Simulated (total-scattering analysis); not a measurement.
# Heating CsCl-type AlNi: energy and volume

432 atoms of CsCl-type AlNi were heated step by step at zero pressure. The method: classical molecular dynamics, EAM Ni-Al-H potential (Angelo, Moody and Baskes, Modell. Simul. Mater. Sci. Eng. 3, 289 (1995)). Each point is an average over 5.2 ps; the energy holds the mean potential energy and 3/2 kT of motion. The run at 1750 K is left out, neither a sound crystal nor a full liquid.

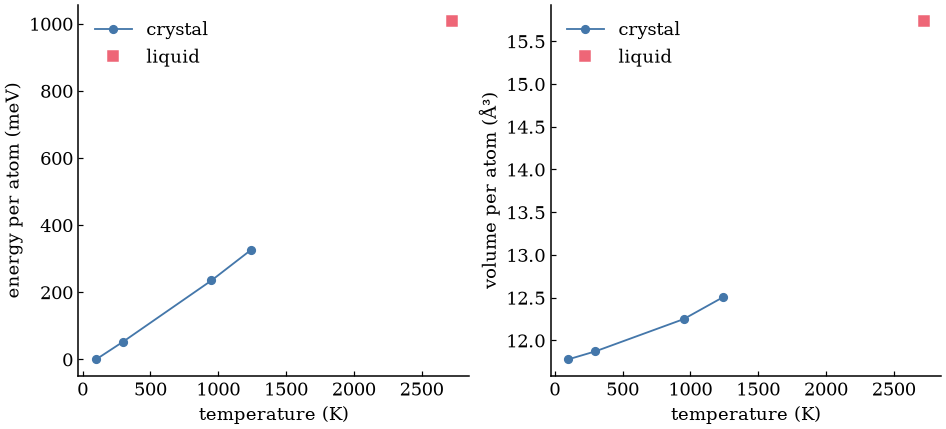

In the crystal the energy rises in a nearly straight line. Up to 950 K its slope is 3.22 k per atom (k is Boltzmann's constant). Classical mechanics gives 3 k for atoms on harmonic springs, half in motion and half in the springs: the rule of Dulong and Petit. The small difference comes from forces that aren't quite harmonic. Quantum effects, which this run leaves out, would lower it at low temperature. The volume per atom grows with it. A straight line up to 950 K means a linear expansion coefficient of 16 × 10⁻⁶ per K (a third of the relative slope of the volume). That is this potential's value, not a measured one. The crystal still holds at 1240 K, and the run at 2720 K is liquid. The melting point can't be read off from that: a small perfect crystal without a surface overheats, so it may even lie below 1240 K.

| T (K) | state | energy from the first point (meV/atom) | volume (Å³/atom) |
| --- | --- | --- | --- |
| 100 | crystal | 0.0 | 11.779 |
| 300 | crystal | 53.0 | 11.872 |
| 950 | crystal | 235.0 | 12.249 |
| 1240 | crystal | 325.6 | 12.505 |
| 2720 | liquid | 1006.7 | 15.731 |

Values given without a source come from calculations.

Run time: 40 s on 1 thread of Arm Neoverse V1, shared host (LAMMPS, dynamics of 58060 steps in all, AlNi, 432 atoms).
